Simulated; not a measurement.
# What other settings do to the phonons of Mo2C monolayer

Wanted: the effect of changed and faulty phonon settings on Mo2C monolayer.

Method: DFT PBEsol, scalar-relativistic, plane waves, PAW; PAW set soft_1.

### Step 1. Starting point

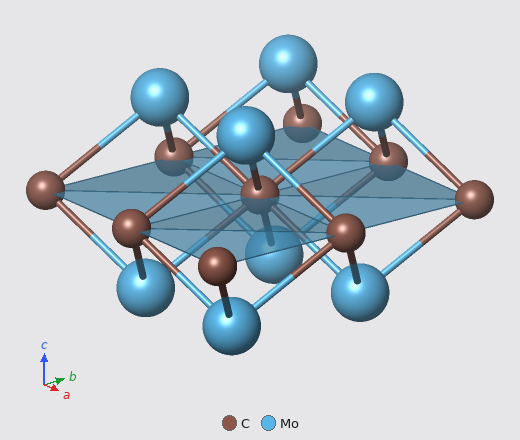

Start, viewed slightly off an axis; carbon brown, molybdenum blue. 2×2×1 cells are drawn. Some periodic images of atoms are drawn too.

The cell holds 3 atoms: 1 C and 2 Mo. Cell: a = 2.960 Å, b = 2.960 Å, c = 28.600 Å, α = 90.0°, β = 90.0°, γ = 120.0°. It derives from Mo2C. Vacuum lies along c.

### Step 2. Zone-centre response

The cell comes from relaxations at this level that are not shown. The zone centre comes first: it holds the modes that light can see, as far as symmetry allows. No field response is asked, since the mesh shows no gap.

Contents of input.yaml:

```yaml
crystal:
  lattice:
    - [2.9598988274, 0.0, 0.0]
    - [-1.4799494137, 2.5633475772, 0.0]
    - [0.0, 0.0, 28.6]
  atoms:
    - { symbol: C, position: [0.0, 0.0, 0.3496503497] }
    - { symbol: Mo, position: [0.3333333333, 0.6666666667, 0.390416411] }
    - { symbol: Mo, position: [0.6666666667, 0.3333333333, 0.3088842884] }
  periodic: [true, true, false]
kpoints:
  mp_grid: { grid: [18, 18, 1] }
hamiltonian:
  xc: pbesol
  pseudopotentials: { kind: paw, paw: { folder: soft_1 }, xc_functional: pbe }
scf:
  occupations: { method: methfessel_paxton, width: 0.2 }
output:
  eigenvalues: true
phonons:
  method: dfpt
```

On the command line:

```console
> dft run input.yaml --threads 8 --pin off --max-ram 16384MiB --backend cpu --events-out ev --progress --plain --runs-dir out
```

Numbers of over 12 decimals in the logs are rounded to 6 here.

Output:

```text
Warning: crystal.symmetry: narrowed to the stabiliser of the run's FFT grids — unitary ops 12 → 6. A phonons.method: dfpt run fills in the rows of the dynamical matrix that it does not solve by its symmetry operations, which is exact only for operations that map its FFT grids onto themselves: filled in by any other, the frequencies could depend on the order in which like atoms are typed, or, by more than the grids' own error, on where the crystal sits among the grids' points. Excluded: 6 operations. The run can therefore solve more perturbations, solve them on more k-points, or both, and cost more. [rest of the remark cut]
Engine: dft, aarch64-unknown-linux-gnu
Pseudopotentials: kind: paw
Pseudopotential: C, paw, valence charge 4, recommended cutoff 420 eV (normal), soft_1/C.paw
Pseudopotential: Mo, paw, valence charge 14, recommended cutoff 420 eV (normal), soft_1/Mo.paw
Functional definition: PBEsol
  exchange = pbesol_x
  correlation = pbesol_c
Crystal: 3 atoms, lattice volume = 216.995 Å³
Basis set: ecut = 420 eV, 4163 PW (Γ), exchange–correlation on 40×40×384 points (8 copies of the dense FFT grid, shifted against one another)
Bands: 20, of which v1, the nominal top of the filled ones, is band 16 counted from 1 (15 counted from 0)
Symmetry: 12 space group operations
k-points: 91 of 324 (irreducible under 2 space group operations, time reversal used)
Non-local potential: C, projectors of the file, l = 0: 2, l = 1: 2, l = 2: 1
Non-local potential: Mo, projectors of the file, l = 0: 3, l = 1: 2, l = 2: 2, l = 3: 1
PAW form: soft (Blöchl's): semilocal exchange-correlation on the pseudo side does not see the compensation charge
PAW frozen core: C, regenerated for the run's functional, and the local potential with it (the file was generated under x = pbe(κ = 0.804, μ = 0.219515), c = pbe(β = 0.066725))
PAW frozen core: Mo, regenerated for the run's functional, and the local potential with it (the file was generated under x = pbe(κ = 0.804, μ = 0.219515), c = pbe(β = 0.066725))
PAW one-centre angular grid: C, 110 points (default); XC on 64 Gauss nodes
PAW one-centre angular grid: Mo, 590 points (default); XC on 64 Gauss nodes
Initial density: superposition of atomic densities (neutral atoms: chi_scale 0, normalization atom)
Initial wavefunctions: pseudopotential atomic-orbital guess
Functional: x = pbesol(κ = 0.804, μ = 0.123457), c = pbesol(β = 0.046)
SCF iter   1: F=—  HF=-10044.225290 eV  |F-HF|=—  |Δ(HF+E_count)|=         —  Δρ=7.20e-2  dr2=2.20e1  ethr=3.10e-3  ⟨swp⟩=11.9  Hψ=33381  notcnv=0
automatic band count: the SCF goes on with 24 bands, as 20 were too few: they end inside the smearing window of the response
preconditioner: auto → LDOS  [metal: Δε(μ)=0.042 eV  Ē_g=9.261 eV  σ=0.200 eV  W_gap=0.18  n_scr=18 (ndim 8)  ℏωp=10.1 eV  f_vac=0.747  D(μ)=2.93/eV (n_scr^D=14)  β→1.0]
SCF iter   2: F=—  HF=-10040.235204 eV  |F-HF|=—  |Δ(HF+E_count)|=    3.99e0  S|Δr|=    0.00e0  Δρ=3.72e-2  dr2=5.45e0  ethr=3.10e-3  ⟨swp⟩=5.5  Hψ=7586  notcnv=0  defer=235
SCF iter   3: F=—  HF=-10039.196808 eV  |F-HF|=—  |Δ(HF+E_count)|=    1.04e0  S|Δr|=    0.00e0  Δρ=8.07e-3  dr2=2.67e-1  ethr=3.10e-3  ⟨swp⟩=5.2  Hψ=7626  notcnv=0  defer=208
SCF iter   4: F=—  HF=-10039.125970 eV  |F-HF|=—  |Δ(HF+E_count)|=   7.08e-2  S|Δr|=    0.00e0  Δρ=1.97e-3  dr2=8.73e-3  ethr=8.35e-4  ⟨swp⟩=3.4  Hψ=5190  notcnv=0  defer=219
SCF iter   5: F=—  HF=-10039.127791 eV  |F-HF|=—  |Δ(HF+E_count)|=   1.82e-3  S|Δr|=    0.00e0  Δρ=5.39e-4  dr2=5.43e-4  ethr=2.73e-5  ⟨swp⟩=4.0  Hψ=4824  notcnv=0  defer=219
SCF iter   6: F=—  HF=-10039.127860 eV  |F-HF|=—  |Δ(HF+E_count)|=   6.88e-5  S|Δr|=    0.00e0  Δρ=1.55e-4  dr2=5.04e-5  ethr=1.70e-6  ⟨swp⟩=3.8  Hψ=4439  notcnv=0  defer=219
SCF iter   7: F=—  HF=-10039.127897 eV  |F-HF|=—  |Δ(HF+E_count)|=   3.63e-5  S|Δr|=    0.00e0  Δρ=4.33e-5  dr2=6.23e-6  ethr=1.57e-7  ⟨swp⟩=4.0  Hψ=4530  notcnv=0  defer=219
SCF iter   8: F=—  HF=-10039.127901 eV  |F-HF|=—  |Δ(HF+E_count)|=   4.69e-6  S|Δr|=    0.00e0  Δρ=1.24e-5  dr2=5.26e-7  ethr=1.95e-8  ⟨swp⟩=3.8  Hψ=4047  notcnv=0  defer=219
SCF iter   9: F=—  HF=-10039.128035 eV  |F-HF|=—  |Δ(HF+E_count)|=   1.34e-4  S|Δr|=    0.00e0  Δρ=3.36e-6  dr2=3.21e-8  ethr=1.64e-9  ⟨swp⟩=3.9  Hψ=4870  notcnv=0  defer=219
SCF iter  10: F=—  HF=-10039.128035 eV  |F-HF|=—  |Δ(HF+E_count)|=   1.72e-8  S|Δr|=    0.00e0  Δρ=5.33e-7  dr2=1.44e-9  ethr=1.00e-10  ⟨swp⟩=3.6  Hψ=4692  notcnv=0  defer=219
SCF iter  11: F=—  HF=-10039.128035 eV  |F-HF|=—  |Δ(HF+E_count)|=   3.47e-9  S|Δr|=    0.00e0  Δρ=1.43e-7  dr2=5.31e-11  ethr=4.50e-12  ⟨swp⟩=3.9  Hψ=4214  notcnv=0  defer=219
SCF iter  12: F=-10039.128035 eV  HF=-10039.128035 eV  |F-HF|=4.55e-11  |Δ(HF+E_count)|=  5.95e-10  S|Δr|=    0.00e0  Δρ=5.07e-8  dr2=5.00e-12  ethr=1.00e-12  ⟨swp⟩=25.8  Hψ=22204  notcnv=0
SCF 1 converged in 12 iterations: F = -10039.128035 eV  dr2 = 5.00e-12
  greatest PAW one-centre occupation: 0.999 electrons in one spin orbital (limit 2), on the Mo atom at site 2 (counted from 0), in its partial waves of l = 0
DFPT response loops at Γ: preconditioner auto → none (partly filled bands, converged f_vac=0.755); β = 0.50; Broyden in place of MSR1
SCF converged after 12 iterations
Stability not checked: this state was not tested for a lower state beside it, because cold or Methfessel-Paxton smearing, or corrected tetrahedra, fill the levels in a way that the test cannot read (fill_not_monotonic; see scf.lower_state_search)
Free energy (F): -10039.128035 eV
Harris-Foulkes:  -10039.128035 eV  (|F-HF|=4.55e-11)
Internal energy: -10039.131505 eV  (E = F + TS)
E sigma→0 (E₀):  -10039.128902 eV
Entropy (-TS):   0.003470 eV (1.157 meV/atom)
Fermi energy:    -4.991431 eV
Step filling:    the computed levels leave a gap of 0.0000 eV = 0.0 smearing widths at the electron count; against every level under it full and every level over it empty, smearing changes F+E_penalty+E_count by +1.862 meV and its σ→0 estimate by +0.995 meV
--- Per-component energies (eV) ---
  E_band       = -900.034130
  E_kinetic    = 931.051363
  E_local      = -72402.866003  (includes V_loc(G=0)·N_el)
  E_nonlocal   = 325.164545
  E_hartree    = 35535.150170
  E_xc         = -395.705218
  E_vxc        = -494.321749  (∫ρ·V_xc dr)
  E_paw        = -6404.711668  (= ΣΔE_a)
  E_vpaw       = -329.362713  (= ΣTr[D̂ρ^β])
  E_aug_tail   = 0.000125  (compensation charges beyond the density's cutoff)
  E_ewald      = 32372.345480
  E_core_change = 0.439700  (= ΣΔE_core)
  E_smearing   = 0.003470  (= −TS)
  E_closure    = -0.000000  (closes the sum)
  Σ components = -10039.128035   (vs F -10039.128035, Δ=0.00e0)
--- Band table (eV; the first three rows and the last of 91) ---
  k-point 0: bands = [... 12 lower, -7.1662, -6.3893, -6.3893, -5.7051, -5.6412, -4.7848, -4.7848, -3.6857, ... 4 higher]
  k-point 1: bands = [... 12 lower, -7.1479, -6.5604, -6.3183, -5.7579, -5.5887, -4.8283, -4.8046, -3.6144, ... 4 higher]
  k-point 2: bands = [... 12 lower, -7.1634, -6.8554, -6.1143, -6.0345, -5.4768, -4.8820, -4.7041, -3.4627, ... 4 higher]
  k-point 90: bands = [... 12 lower, -7.7226, -6.9675, -6.2771, -5.2363, -4.1543, -3.2544, -2.4440, -2.2919, ... 4 higher]
  ° read free of the cell's end (the report's vacuum.weakly_bound_levels)
--- Phonons (Γ-DFPT): 6 representative perturbations + reference, on 91 of 324 k-points (Σ response iterations 33) ---
  ASR residual: 9.761e-5 → 0.000e0 eV/Å²; symmetrization residual: 8.788e-6 eV/Å²
  The last average, over the group as it would stand without the narrowing to the FFT grids, took up to 8.921e-7 eV/Å² of the zone centre's force constants
  ASR residual per site (eV/Å²): 9.76e-5 4.81e-5 4.81e-5
  Γ frequencies (cm⁻¹): 0.00 0.00 0.00 164.98 164.98 223.00 648.05 648.05 669.66
  non-analytic LO–TO correction: not included (Born effective charges unavailable; polar crystals: no LO–TO splitting at Γ)
```

The job ended after 42 s (8 threads of Arm Neoverse V2, shared host; peak memory 1.6 GiB; 5.1 min of CPU time).

In the SCF lines HF is the Harris–Foulkes energy and dr2 the Hartree energy of the density residual, in eV; the loop may stop once dr2 is under the threshold and the program's other checks hold. Hψ counts applications of the Hamiltonian.

This step gave:

| Item | Value |
| --- | --- |
| gap on the k-mesh | 0 eV |
| sum-rule residual before enforcement | 9.76e-5 eV/Å² |
| point group | -3m |
| area per atom | 2.529 Å² |
| highest optical mode at the zone centre (no LO-TO term) | 669.7 cm⁻¹ |
| lowest optical zone-centre mode | 165.0 cm⁻¹ |

Patterns of degenerate modes are one choice out of their space. Modes at Γ, with each element's share of the kinetic energy:

| mode | frequency (cm⁻¹) | symmetry | C % | Mo % |
| --- | --- | --- | --- | --- |
| 1 | 0.0 | acoustic | 6 | 94 |
| 2 | 0.0 | acoustic | 6 | 94 |
| 3 | 0.0 | acoustic | 6 | 94 |
| 4 | 165.0 | Eg | 0 | 100 |
| 5 | 165.0 | Eg | 0 | 100 |
| 6 | 223.0 | A1g | 0 | 100 |
| 7 | 648.0 | Eu | 94 | 6 |
| 8 | 648.0 | Eu | 94 | 6 |
| 9 | 669.7 | A2u | 94 | 6 |

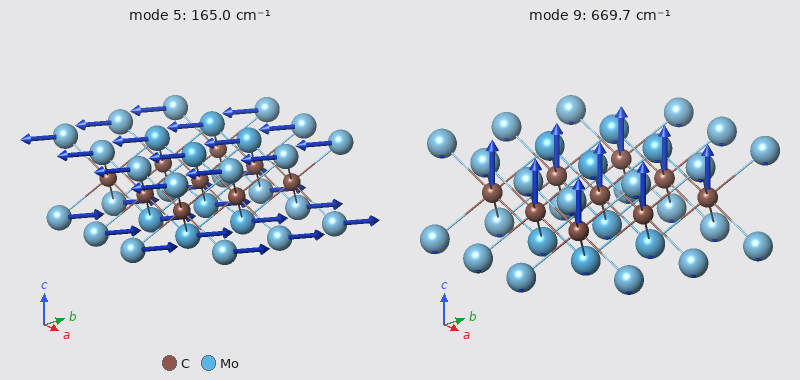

Displacement patterns of modes 5 and 9 at Γ; arrows are exaggerated. 2×2×1 cells are drawn. Some periodic images of atoms are drawn too.

Before it was imposed, the acoustic sum rule was missed by 9.8e-5 eV/Å². Small misses are needed for a sound result but don't prove that mesh and cutoff are converged. The lowest optical mode is real, 165 cm⁻¹.

### Step 3. The dispersion

Stability and thermal properties need the whole zone. Linear response on a 6×6×1 q mesh gives force constants as far as a supercell of that size would.

Changes to input.yaml since step 2:

```diff
@@ -21 +21,10 @@
   method: dfpt
+  qmesh: [6, 6, 1]
+  temperatures: { t_max: 1000, t_step: 50 }
+  qpath:
+    path:
+      - [0.0, 0.0, 0.0]
+      - [0.5, 0.0, 0.0]
+      - [0.33333333, 0.33333333, 0.0]
+      - [0.0, 0.0, 0.0]
+    npoints: 10
```

Output:

```text
[...]
Crystal: 3 atoms, lattice volume = 216.995 Å³
Basis set: ecut = 420 eV, 4163 PW (Γ), exchange–correlation on 40×40×384 points (8 copies of the dense FFT grid, shifted against one another)
Bands: 20, of which v1, the nominal top of the filled ones, is band 16 counted from 1 (15 counted from 0)
Symmetry: 12 space group operations
k-points: 37 of 324 (irreducible under 6 space group operations, time reversal used)
[...]
SCF iter   1: F=—  HF=-10044.225416 eV  |F-HF|=—  |Δ(HF+E_count)|=         —  Δρ=7.21e-2  dr2=2.21e1  ethr=3.10e-3  ⟨swp⟩=11.8  Hψ=13583  notcnv=0
[...]
SCF iter  12: F=-10039.128035 eV  HF=-10039.128035 eV  |F-HF|=5.82e-11  |Δ(HF+E_count)|=  6.42e-10  S|Δr|=    0.00e0  Δρ=3.83e-8  dr2=3.39e-12  ethr=1.00e-12  ⟨swp⟩=25.5  Hψ=8882  notcnv=0
SCF 1 converged in 12 iterations: F = -10039.128035 eV  dr2 = 3.39e-12
[...]
phonons: the bands overlap, so this run is a metal and interpolates without the dipole-dipole term. If the crystal is really an insulator or semiconductor, its LO-TO splitting is missing
NSCF: frozen V_eff on 37 k-points
[...]
DFPT response loops at q = (0, 0, 0) (fractional): preconditioner auto → none (partly filled bands, converged f_vac=0.755); β = 0.50; Broyden in place of MSR1
[...]
SCF converged after 12 iterations
[...]
Free energy (F): -10039.128035 eV
[...]
Internal energy: -10039.131505 eV  (E = F + TS)
E sigma→0 (E₀):  -10039.128902 eV
Entropy (-TS):   0.003470 eV (1.157 meV/atom)
Fermi energy:    -4.991430 eV
[...]
--- Band table (eV; the first three rows and the last of 37) ---
  k-point 0: bands = [... 12 lower, -7.1661, -6.3893, -6.3893, -5.7051, -5.6412, -4.7848, -4.7848, -3.6857, ... 4 higher]
  k-point 1: bands = [... 12 lower, -7.1479, -6.5604, -6.3183, -5.7579, -5.5887, -4.8283, -4.8046, -3.6144, ... 4 higher]
  k-point 2: bands = [... 12 lower, -7.1634, -6.8554, -6.1143, -6.0345, -5.4768, -4.8820, -4.7041, -3.4627, ... 4 higher]
  k-point 36: bands = [... 12 lower, -6.8850, -6.7271, -6.7271, -5.4396, -3.7846, -3.7846, -2.1801, -2.1801, ... 4 higher]
  ° read free of the cell's end (the report's vacuum.weakly_bound_levels)
--- Phonons (Γ-DFPT): 6 representative perturbations + reference (Σ response iterations 30) ---
  ASR residual: 8.999e-5 → 0.000e0 eV/Å²; symmetrization residual: 1.745e-6 eV/Å²
[...]
ASR residual per site (eV/Å²): 9.00e-5 4.07e-5 4.17e-5
  Γ frequencies (cm⁻¹): 0.00 0.00 0.00 164.98 164.98 223.00 648.06 648.06 669.66
--- Phonons (arbitrary-q DFPT): 7 irreducible q on the 6×6×1 mesh ---
  q = [0.0000, 0.0000, 0.0000] (star 1, of the zone-centre solve; hermiticity 1.87e-7, symmetrization 2.18e-13, taken by the last average 5.28e-8): -0.00 -0.00 0.00 164.98 164.98 223.00 648.06 648.06 669.66
  q = [0.0000, 0.1667, 0.0000] (star 6, 9 solved perturbations on 171 of 324 k-point pairs; hermiticity 3.42e-7, symmetrization 6.01e-9, taken by the last average 5.90e-8): 37.47 88.25 92.91 167.85 173.53 238.73 609.64 633.54 650.11
[...]
q = [0.1667, 0.1667, 0.0000] (star 6, 6 solved perturbations in 1485 linear systems a pass and spin channel, the states on 324 of 324 k-point pairs; hermiticity 3.18e-7, symmetrization 2.18e-10, taken by the last average 5.28e-8): 83.49 103.68 129.33 176.06 179.98 244.43 576.09 633.62 644.76
[...]
sum rule: each row above includes the acoustic sum rule's correction from the zone centre's row sums; it moved no ω² by more than (1.43 cm⁻¹)²
  mesh force constants: q→R imaginary residual 3.43e-18; ASR residual 8.999e-5 → 0.000e0 eV/Å²; symmetrization residual 1.776e-14 eV/Å²
  interpolated dispersion: 31 rows × 9 modes
  density of states and harmonic sums: on the 24×24×1 q-mesh, interpolated from the force constants of a 6×6×1 supercell (no non-analytic term)
  largest difference from the sums on the solved wave vectors: F 1.46e-2 eV, S 1.86e-5 and C_V 4.04e-6 eV/K
  zero-point energy: 0.179679 eV/cell   skipped modes (ω ≤ 0): 6, of them read as no rigid motion or as one in doubt: 3 (3.125e-2 modes/cell left out, lowest -11.58 cm⁻¹)   left out of the sums: 4.05e-3 of the cell's modes: C_V's classical limit lies that fraction below 3 k_B per atom; for a crystal, a wire or a layer, F and S can be off by more, and a phonons.interpolated_qmesh denser along its periods is the remedy for the sampling
```

Run time: 9.4 min. Hardware: 8 threads; peak memory 3.3 GiB.

Numbers from this step:

- sum-rule residual before enforcement: 9.00e-5 eV/Å²
- lowest frequency on the path: -11.13 cm⁻¹
- highest frequency on the path or at a solved wavevector: 701.5 cm⁻¹
- lowest mode on the q mesh (acoustic modes at Γ apart): 37.47 cm⁻¹

Frequencies (cm⁻¹) solved at each irreducible wavevector; negative means imaginary. Frequencies by wavevector, by row:

| q in reciprocal lattice units | star | mode 1 | mode 2 | mode 3 | mode 4 | mode 5 | mode 6 | mode 7 | mode 8 | mode 9 |
| --- | --- | --- | --- | --- | --- | --- | --- | --- | --- | --- |
| 0 0 0 | 1 | 0 | 0 | 0 | 165 | 165 | 223 | 648.1 | 648.1 | 669.7 |
| 0 0.1667 0 | 6 | 37.5 | 88.2 | 92.9 | 167.8 | 173.5 | 238.7 | 609.6 | 633.5 | 650.1 |
| 0 0.3333 0 | 6 | 111 | 124.6 | 134.3 | 181.2 | 182.8 | 241.4 | 642.7 | 646.3 | 654.8 |
| 0 -0.5 0 | 3 | 142.4 | 148.2 | 155.1 | 179.7 | 210.1 | 245.3 | 644.2 | 653.9 | 700.8 |
| 0.1667 0.1667 0 | 6 | 83.5 | 103.7 | 129.3 | 176.1 | 180 | 244.4 | 576.1 | 633.6 | 644.8 |
| 0.1667 0.3333 0 | 12 | 138.4 | 155.7 | 165.8 | 180.9 | 213.1 | 238 | 594.7 | 639.9 | 685.6 |
| 0.3333 0.3333 0 | 2 | 148.4 | 177.5 | 177.5 | 204.4 | 204.4 | 215.5 | 639.2 | 643 | 643 |

Symmetry leaves 7 wavevectors to solve. The lowest mode among them, the acoustic zeros apart, lies at q = (0, 0.167, 0) and is real, 37.5 cm⁻¹. Between them the interpolated path dips to 11i cm⁻¹.

### Step 4. Test: three SCF iterations

The change under test: three SCF iterations. The ground state may not be reached. Against the base run the input also has no q mesh.

input.yaml, the sections that differ from step 3:

```yaml
scf:
  occupations: { method: methfessel_paxton, width: 0.2 }
  max_iter: 3
phonons:
  method: dfpt
# crystal, kpoints, hamiltonian, output: as in step 3
```

Output:

```text
Warning: crystal.symmetry: narrowed to the stabiliser of the run's FFT grids — unitary ops 12 → 6. A phonons.method: dfpt run fills in the rows of the dynamical matrix that it does not solve by its symmetry operations, which is exact only for operations that map its FFT grids onto themselves: filled in by any other, the frequencies could depend on the order in which like atoms are typed, or, by more than the grids' own error, on where the crystal sits among the grids' points. Excluded: 6 operations. The run can therefore solve more perturbations, solve them on more k-points, or both, and cost more. [rest of the remark cut]
Engine: dft, aarch64-unknown-linux-gnu
Pseudopotentials: kind: paw
Pseudopotential: C, paw, valence charge 4, recommended cutoff 420 eV (normal), soft_1/C.paw
Pseudopotential: Mo, paw, valence charge 14, recommended cutoff 420 eV (normal), soft_1/Mo.paw
Functional definition: PBEsol
  exchange = pbesol_x
  correlation = pbesol_c
Crystal: 3 atoms, lattice volume = 216.995 Å³
Basis set: ecut = 420 eV, 4163 PW (Γ), exchange–correlation on 40×40×384 points (8 copies of the dense FFT grid, shifted against one another)
Bands: 20, of which v1, the nominal top of the filled ones, is band 16 counted from 1 (15 counted from 0)
Symmetry: 12 space group operations
k-points: 91 of 324 (irreducible under 2 space group operations, time reversal used)
Non-local potential: C, projectors of the file, l = 0: 2, l = 1: 2, l = 2: 1
Non-local potential: Mo, projectors of the file, l = 0: 3, l = 1: 2, l = 2: 2, l = 3: 1
PAW form: soft (Blöchl's): semilocal exchange-correlation on the pseudo side does not see the compensation charge
PAW frozen core: C, regenerated for the run's functional, and the local potential with it (the file was generated under x = pbe(κ = 0.804, μ = 0.219515), c = pbe(β = 0.066725))
PAW frozen core: Mo, regenerated for the run's functional, and the local potential with it (the file was generated under x = pbe(κ = 0.804, μ = 0.219515), c = pbe(β = 0.066725))
PAW one-centre angular grid: C, 110 points (default); XC on 64 Gauss nodes
PAW one-centre angular grid: Mo, 590 points (default); XC on 64 Gauss nodes
Initial density: superposition of atomic densities (neutral atoms: chi_scale 0, normalization atom)
Initial wavefunctions: pseudopotential atomic-orbital guess
Functional: x = pbesol(κ = 0.804, μ = 0.123457), c = pbesol(β = 0.046)
SCF iter   1: F=—  HF=-10044.227032 eV  |F-HF|=—  |Δ(HF+E_count)|=         —  Δρ=7.22e-2  dr2=2.21e1  ethr=3.10e-3  ⟨swp⟩=11.9  Hψ=55727  notcnv=0
automatic band count: the SCF goes on with 24 bands, as 20 were too few: they end inside the smearing window of the response
preconditioner: auto → LDOS  [metal: Δε(μ)=0.042 eV  Ē_g=9.261 eV  σ=0.200 eV  W_gap=0.18  n_scr=18 (ndim 8)  ℏωp=10.1 eV  f_vac=0.747  D(μ)=2.93/eV (n_scr^D=14)  β→1.0]
SCF iter   2: F=—  HF=-10040.266045 eV  |F-HF|=—  |Δ(HF+E_count)|=    3.96e0  S|Δr|=    0.00e0  Δρ=3.78e-2  dr2=5.67e0  ethr=3.10e-3  ⟨swp⟩=12.0  Hψ=31000  notcnv=0
SCF iter   3: F=—  HF=-10039.200195 eV  |F-HF|=—  |Δ(HF+E_count)|=    1.07e0  S|Δr|=    0.00e0  Δρ=8.30e-3  dr2=2.95e-1  ethr=3.10e-3  ⟨swp⟩=14.3  Hψ=28414  notcnv=0
Error: did not converge after 3 iterations: dr2 = 2.95e-1 (threshold 1.00e-11), under the density mixer `msr1`, which `scf.mixing.algorithm: auto` chose by the deck's other keys (type `scf.mixing.algorithm: msr1` to keep it); raise `scf.max_iter`, which need not help a stalled SCF, or adjust the mixing (`scf.mixing`) or, under a smearing, its width (`scf.occupations.width`, in either direction: another width is another result); this SCF holds its density and magnetisation to the symmetry operations that it keeps, and cannot end on a state that breaks one of them: if the state sought breaks one, re-run with `crystal.symmetry.detect: [rest of the remark cut]
```

Run time: 5 s. Hardware: 8 threads; peak memory 0.79 GiB.

No converged result was reached; the numbers in the log don't describe the system.

The fault put into the input: too few SCF iterations.

(Part 1 of 2 ends here.)

[Logs are printed without paths, hosts, clocks, repeated set-up lines and the standing remarks that a program may print on its own settings, such as how far it seeks lower states.]

[Hosts, paths, dates, database ids (printed as entryN), source tags and the programs' standing remarks are cut or masked in the printed files.]
